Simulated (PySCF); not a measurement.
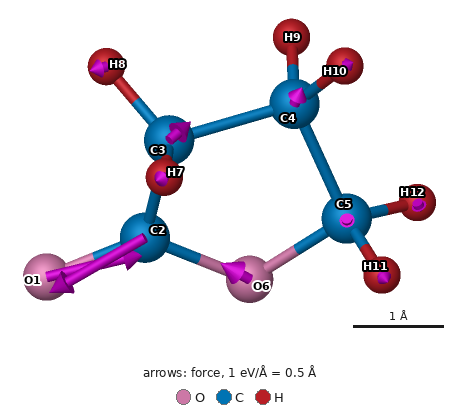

Starting geometry of C₄H₆O₂ with the computed forces as purple arrows. The picture is a ball-and-stick view, seen at a tilt.

The start comes from MMFF94s.

All numbers below come from PBE0-D3(BJ)/def2-SVP geometry optimisation, gas phase in PySCF 2.14.0, density-fitted response routines. 

Question: Is this structure relaxed? If not, where do the atoms go?

Answer: It isn't relaxed: the largest force vector, on C2, is 2.54 eV/Å. The final displacements follow the starting forces only in part (cosine between the two patterns 0.39). The largest moves after the best rigid fit, 0.070 Å, are those of H8 and H12. By element the largest moves are H 0.070 Å, O 0.055 Å, C 0.030 Å. Some distances before and after: O1–C2 1.220 → 1.193 Å, C4–C5 1.506 → 1.526 Å, C2–C3 1.499 → 1.518 Å, C2–O6 1.366 → 1.353 Å. Bond angles that change, for instance: C4–C3–H8 111.6° → 115.9°, H7–C3–H8 110.8° → 107.3°, O1–C2–C3 125.5° → 128.7°. Over 7 geometry steps the energy falls by 2.35 kcal/mol.

The PBE0-D3(BJ)/def2-SVP geometry optimisation behind this (12 atoms in its input) took 28 s on one thread of Intel Xeon 6975P-C, with a peak memory of 0.48 GiB. The host was shared with other jobs.
